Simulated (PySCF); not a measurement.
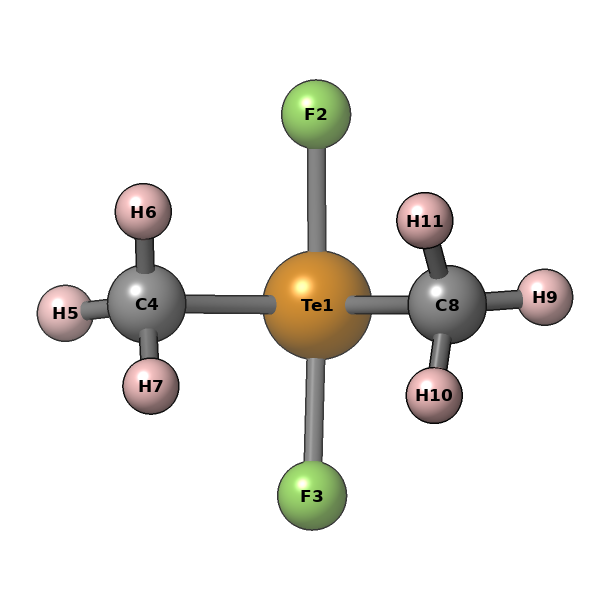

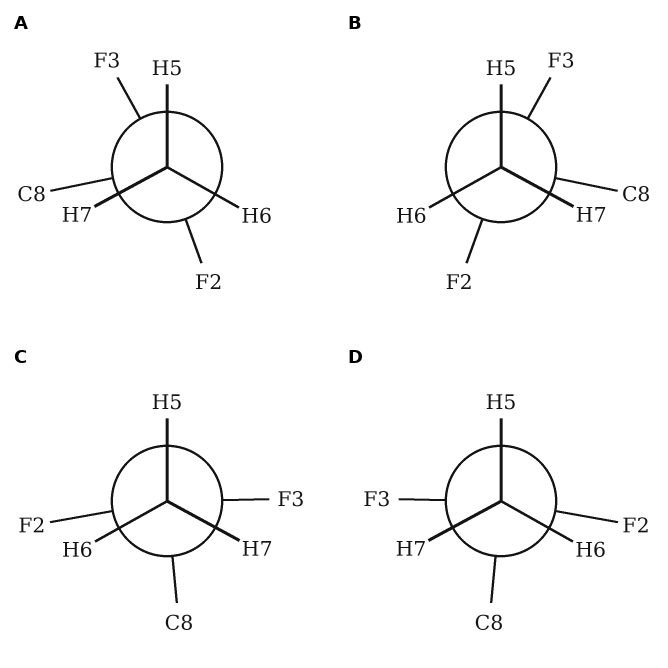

Depth is shown by fading: the farther an atom, the more it takes the colour of the background. Bonds that would overlap in a projection are set slightly apart. The geometry was computed by an optimisation with PBE0-D3(BJ)/def2-SVP. No frequency run is at hand to confirm it as a minimum.

> Which Newman projection shows the view along C4–Te1, with C4 in front?

D. The torsion angle H5–C4–Te1–F2 is 100°, anticlinal.

Time and hardware: the PBE0-D3(BJ)/def2-SVP geometry optimisation behind this (11 atoms in its input) needed 36 s (wall time) on one thread (processor not recorded).
